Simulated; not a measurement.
**C4H3F9GeO (SMILES C[O][Ge]([C](F)(F)F)([C](F)(F)F)[C](F)(F)F): density, localisation and related maps**

The calculation's input:

```
crystal:
  periodic: [false, false, false]
  atoms:
    - {symbol: C, position_ang: [-0.401011, -1.227737, 2.147465]}
    - {symbol: O, position_ang: [0.550454, -0.432777, 1.454797]}
    - {symbol: Ge, position_ang: [0.240531, 0.194077, -0.147714]}
    - {symbol: C, position_ang: [-1.129200, 1.672144, -0.103849]}
    - {symbol: F, position_ang: [-0.628238, 2.787660, 0.434837]}
    - {symbol: F, position_ang: [-1.562803, 1.971455, -1.332994]}
    - {symbol: F, position_ang: [-2.194940, 1.313741, 0.626331]}
    - {symbol: C, position_ang: [-0.438462, -1.253961, -1.375750]}
    - {symbol: F, position_ang: [-1.729295, -1.523166, -1.133102]}
    - {symbol: F, position_ang: [0.247249, -2.389425, -1.206478]}
    - {symbol: F, position_ang: [-0.332884, -0.899824, -2.659797]}
    - {symbol: C, position_ang: [2.000073, 0.902671, -0.800566]}
    - {symbol: F, position_ang: [2.840213, -0.092263, -1.101518]}
    - {symbol: F, position_ang: [2.588686, 1.673384, 0.114656]}
    - {symbol: F, position_ang: [1.827536, 1.638179, -1.906405]}
    - {symbol: H, position_ang: [-1.327939, -0.678615, 2.336164]}
    - {symbol: H, position_ang: [-0.634256, -2.147074, 1.601420]}
    - {symbol: H, position_ang: [0.046788, -1.497165, 3.104403]}
basis:
  gaussian: {orbitals: def2-TZVPP}
hamiltonian: {xc: pbe0, dispersion: d4}
output: {orbitals: {seedname: orbitals}}
```

Launched as:

```sh
dft run in.yaml --threads 11 --pin off --events-out ev --progress --plain --max-ram 174080MiB --backend cuda --devices 0, --max-vram 75GiB
```

Geometry: PBE0-D4/def2-TZVP.

Method: RKS PBE0-D4/def2-TZVPP.

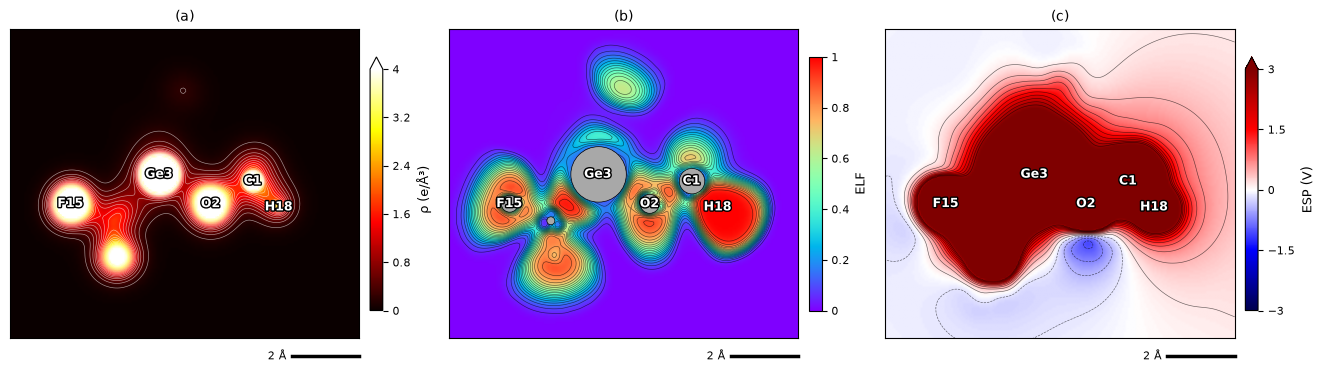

Figure 1. (a) total electron density; (b) electron localisation function; (c) molecular electrostatic potential on the plane of atoms C1, O2 and Ge3. Grey discs cover the atomic cores in the ELF map.

> Describe what can be read from this map.

- The section cuts through C, O, Ge, F and H sites.
- C–O (1.42 Å): ρ at the midpoint is about 2 e/Å³, with its minimum of 1.7 e/Å³ about 0.5 Å from C; the ELF peaks at about 0.85 between the atoms (a shared but strongly polarised pair).
- Ge–O (1.75 Å): ρ is about 1.1 e/Å³ halfway; the ELF peaks at about 0.85 in the valence shell of O, 0.6 Å from its nucleus, and is about 0.35 at the midpoint.
- C–H (1.09 Å): ρ is about 2.1 e/Å³ halfway; the ELF climbs to about 1 towards the hydrogen, as it does in any bond to H: a covalent bond by its length.
- The ELF also peaks beside F14, O2 and F15, away from the bonds: lone-pair regions.
- In this plane, outside the dense part of the molecule, the potential is most negative (−1.1 V) near O2.

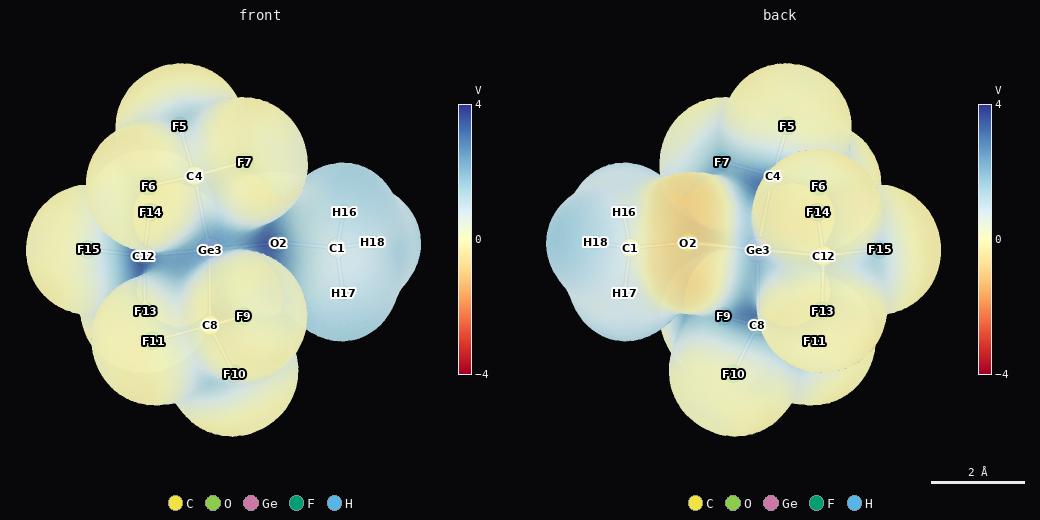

Figure 2. The molecular electrostatic potential painted on the density surface at 0.004 e/bohr³, seen from the front and from behind; red is negative and blue positive.

> Where is the surface potential most negative and most positive?

The most negative region (about −0.9 V, or −21 kcal/mol for a unit charge) lies over O2, the most positive (about +3.3 V, or +76 kcal/mol for a unit charge) over Ge3.

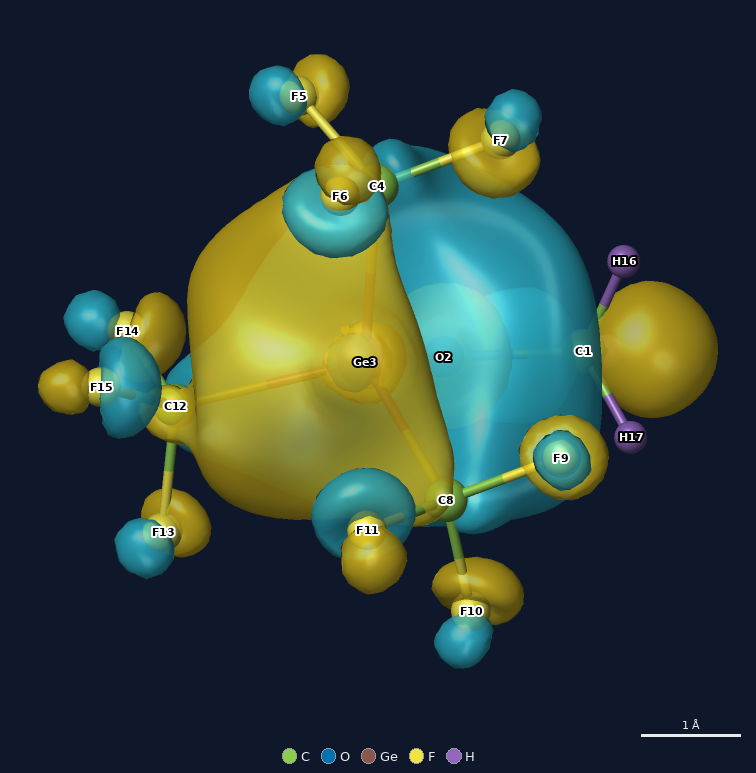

Figure 3. One frontier orbital at ±0.08 Å⁻³ᐟ² (yellow and cyan are the two phases), seen at a tilt.

> Which orbital is it: HOMO or LUMO?

The LUMO, at −0.51 eV. Its weight (Hirshfeld) is mainly on Ge3 (about 35 %), O2 (about 15 %), C4 (about 5 %), C8 (about 5 %), C1 (about 5 %) and C12 (about 5 %).

Timing: the PBE0-D4/def2-TZVPP single point behind this (18 atoms in its input) took 8.5 s (wall time) on one NVIDIA H100 GPU, with 11 threads (processor not recorded). The program was a development build.
